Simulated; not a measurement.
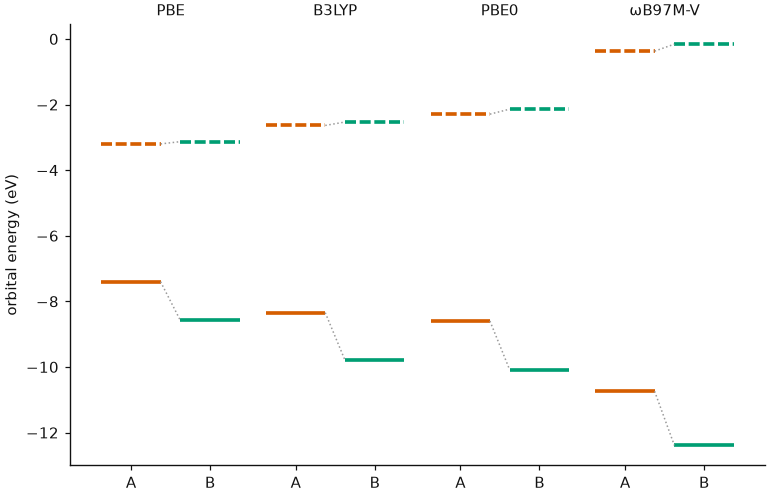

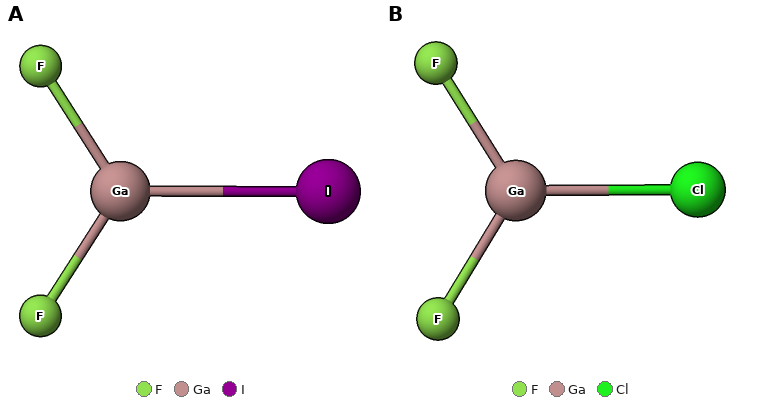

One change: A, GaIF₂ (SMILES [F][Ga]([F])[I]), becomes B, GaClF₂ (SMILES [F][Ga]([F])[Cl]). I on Ga is replaced by Cl. HOMO (solid) and LUMO (dashed) computed in def2-TZVPP at PBE0-D4/def2-TZVP geometries, both minima by their frequencies, gas phase.

Question: What does the change do to HOMO and LUMO?

Answer: PBE: the HOMO falls by 1.18 eV, the LUMO rises by 0.07 eV, and the separation goes from 4.20 to 5.45 eV. B3LYP: the HOMO falls by 1.45 eV, the LUMO rises by 0.10 eV, and the separation goes from 5.71 to 7.27 eV. PBE0: the HOMO falls by 1.49 eV, the LUMO rises by 0.15 eV, and the separation goes from 6.31 to 7.95 eV. ωB97M-V: the HOMO falls by 1.65 eV, the LUMO rises by 0.21 eV, and the separation goes from 10.37 to 12.23 eV.

Question: Do the functionals agree on the effect?

Answer: They agree on the direction for both levels; the HOMO shift lies between −1.65 and −1.18 eV and the LUMO shift between 0.07 and 0.21 eV, while the separations themselves differ by up to 6.8 eV between functionals.

Caveats: core potentials past krypton; spin-orbit coupling is left out, and with I it can shift these values.
